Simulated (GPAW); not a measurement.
## K chain with a Cl atom bridging one bond: current against bias, fitted and tested on a withheld row

System: K chain with a Cl atom bridging one bond, 10 K and 1 Cl in the cell. Cell as run: a = 9.000, b = 9.000, c = 41.200 Å, angles 90.0, 90.0, 90.0°, 11 atoms. From the study “The basis that the transmission of a K chain with a Cl atom bridging one bond needs”.

Method: GPAW LCAO, PAW setups; Landauer transmission from Green's functions with principal layers (ASE), zero bias; GPAW LCAO, PAW setups; Landauer transmission from Green's functions with principal layers (ASE), zero bias (GPAW 26.7.0). Settings shared by all rows: DZP basis, PBE, grid spacing 0.2 Å, smearing width 0.1 eV, energies (-2, 2, 0.05) eV, broadening 0.0001 eV, 1×1×2 SCF mesh, 9 k-points along the leads, period 12.3 Å, temperature 500 K. The geometry was built from estimated bond lengths and not relaxed, so the numbers describe this model structure. The run had no spin polarisation, so a magnetic state, which chains and small molecules with open shells often have, wasn't tested. The currents use the zero-bias T(E) throughout, which holds only while the bias is small against the distance to the nearest feature.

Current through one cell, from the zero-bias transmission. not self-consistent under bias; the bias window is split evenly.

Results; the value marked ? is withheld:

```tsv
bias (V)	current (μA)
0.1	1.57
0.2	3.13
0.5	?
1	14.89
1.5	23.64
2	34.73
```

Q: What current should the row at bias = 0.5 V hold? Fit a suitable law to the other rows.

**Law.** With a transmission fixed at zero bias and a window split evenly, the current is odd in the bias: the first term is the conductance and the next ones follow the change of the transmission across the window. In symbols, I = c1 V + c3 V³ + c5 V⁵, with current in μA.

**Fit.** Least squares on 5 rows gives c1 = 14.6986, c3 = 0.18185 and c5 = 0.12149.

```tsv
bias (V)	computed	fit	computed − fit
0.1	1.57	1.470	0.100
0.2	3.13	2.941	0.189
1	14.89	15.002	-0.112
1.5	23.64	23.584	0.056
2	34.73	34.740	-0.010
```

In this fit the linear term is a conductance of 0.19 G₀ (G₀ = 77.48 μS).

**Prediction.** At bias = 0.5 V the law predicts 7.376 μA. The computed value is 7.64 μA, 0.264 above the prediction (3.6 % of it). The row lies between fitted rows, so this is an interpolation. The miss is 2.4 times the rms residual of the fit, 0.111.

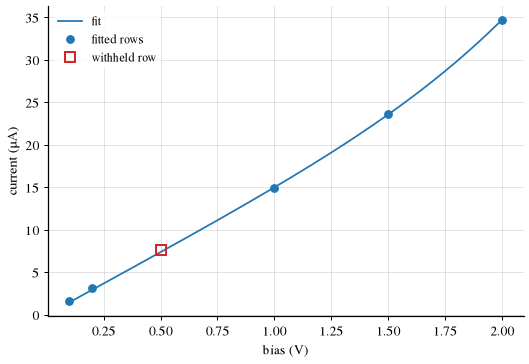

The rows, the fitted law and the withheld row.

The run (GPAW, transmission, PBE, LCAO, K10Cl, 11 atoms, k-mesh 1×1×2, basis dzp, transverse mesh 1×1) took 71 s on 1 thread of Arm Neoverse V2, shared host.

[Logs are printed without paths, hosts, clocks, repeated set-up lines and the standing remarks that a program may print on its own settings, such as how far it seeks lower states.]

[Hosts, paths, dates, database ids (printed as entryN), source tags and the programs' standing remarks are cut or masked in the printed files.]
